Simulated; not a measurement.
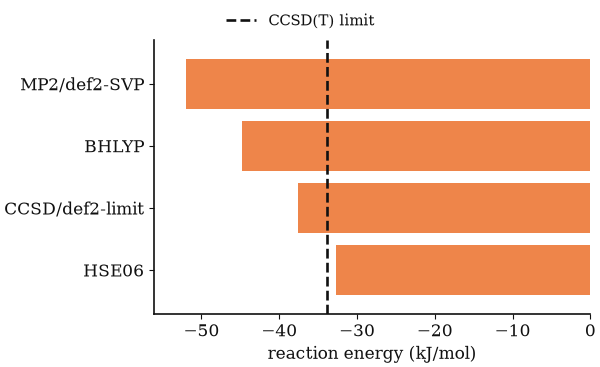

Electronic reaction energy of SiH₃SCl (S[SiH2]Cl) + CH₄IInO (O[CH2][InH][I]) → CH₆OSSi (OC[SiH2]S) + InHICl ([Cl][InH][I]) (SMILES in brackets) at several levels (functionals in def2-TZVPP unless a basis is named), isolated molecules at PBE0-D4 triple-zeta geometries, minima by their frequencies, no zero-point or thermal terms. The line is frozen-core CCSD(T) at the basis limit (MP2 extrapolated from triple and quadruple zeta, plus CCSD(T) less MP2 in a smaller set). The distance of MP2/def2-SVP to the limit includes basis error. Core potentials past Kr.

What do zero-point energy and temperature add?

Zero-point change −0.5 kJ/mol; at 298.15 K and 1 bar the CCSD(T) limit plus thermal terms gives an enthalpy of reaction of −34.0 and a free energy of −34.9 kJ/mol (harmonic PBE0-D4 modes, ideal gas).

Give the values.

```csv
level,kJ/mol,less CCSD(T) limit
MP2/def2-SVP,−52.0,−18.1
BHLYP,−44.8,−10.9
CCSD/def2-limit,−37.6,−3.7
HSE06,−32.6,1.2
CCSD(T) limit,−33.9,0.0
```

Note: outer-core shells are correlated without core-valence functions, which makes the correlated values less sure; spin-orbit coupling is left out, and with In and I it can shift these values; one conformer of each flexible molecule.
